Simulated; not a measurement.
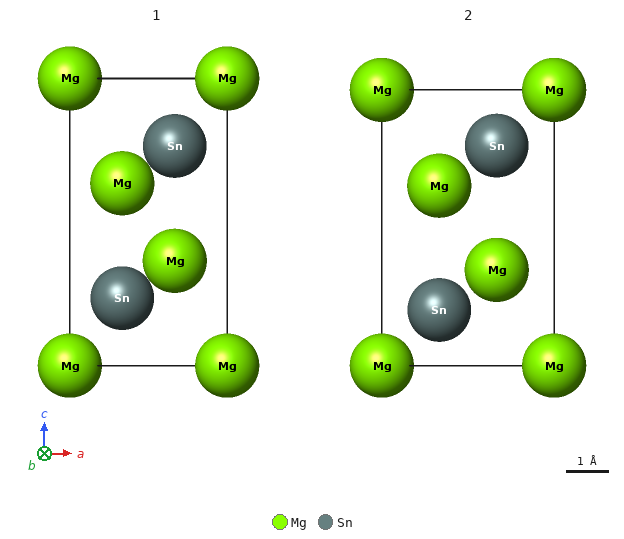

Two geometries of a crystal of Mg$_{3}$Sn$_{2}$ (a generated structure, set up in P-3m1), drawn at one scale. One is the start of a relaxation, the other its converged end. Style: spheres-only. Shown: the cell of the calculation, reduced to other axes, along the b axis. Lengths and directions refer to the drawn axes.

All numbers below come from DFT, PAW plane waves, PBE, spin-orbit. Set-up: plane-wave cutoff 420 eV; k-point mesh 5 × 5 × 3; occupations fermi dirac; smearing width 0.1 eV; spin-orbit; potentials kind: paw_fr; cell and atoms relaxed; at most 80 steps.

Question: Which of the two is the end point?

Answer: Structure 2 is the relaxed one. The start is a swapped structure. The largest moves relative to the cell, 0.22 Å, are those of Sn atoms. Largest moves by element: Sn 0.22 Å, Mg 0.12 Å. The drawn cell changes as follows: a = b 4.377 → 4.793 Å (+9.5 %), c 6.917 → 6.641 Å (−4.0 %); the volume changes by +15.1 %. Among the contacts that change: Mg–Sn 2.682 → 2.931 Å, Mg–Sn 2.767 → 2.993 Å, Mg–Sn 3.005 → 3.075 Å. Among the angles between lasting bonds that change: Sn–Mg–Sn 93.5° → 102.4°, Sn–Mg–Sn 86.5° → 77.6°. The space group stays P-3m1 (No. 164). Over 6 accepted moves (7 points after the start) the energy falls by 167 meV per atom. The largest force component goes from 1.3 to 0.0013 eV/Å. Pressure: 9.61 GPa at the start and 0.02 GPa at the end. The SCF was repeated once at an unchanged geometry on a basis and grid sized afresh for the cell, which shifted the energy by 0.5 meV per atom at most.

Timing: the run behind this (5 atoms in its input) took 1.8 min (wall time) on 2 threads of Arm Neoverse V2, with a peak memory of 0.77 GiB. Launch command: `dft run input.yaml --threads 2 --pin off --max-ram 3584MiB --backend cpu --events-out ev --progress --plain --runs-dir out`. The host was shared, and the program was a development build.
